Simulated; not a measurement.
# Where O sits on Os(0001)

O atoms on one face of an Os(0001) slab of four planes, one for every four atoms of the outermost plane. The atoms were relaxed with PBE with D3(BJ) dispersion. Deeper planes are drawn paler.

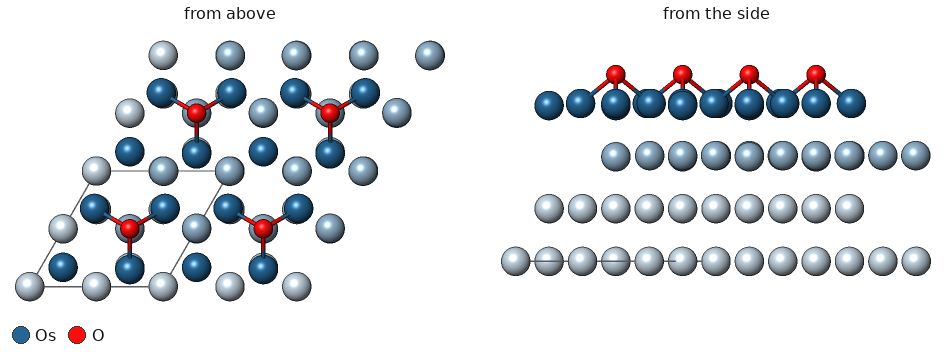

Each O sits in a hollow between three atoms, 1.20 Å above the outermost plane of Os, with O–Os distances of 2.05 Å. An atom of the second plane lies straight below, which makes it the hcp hollow. Whether another site would be lower in energy isn't told by this run.

Run time: 3.3 min on 4 threads of Arm Neoverse V2, shared host (relaxation of atoms and DOS, PBE-D3(BJ), Os16O, 17 atoms, k-mesh 7×7×1, cutoff 420 eV).
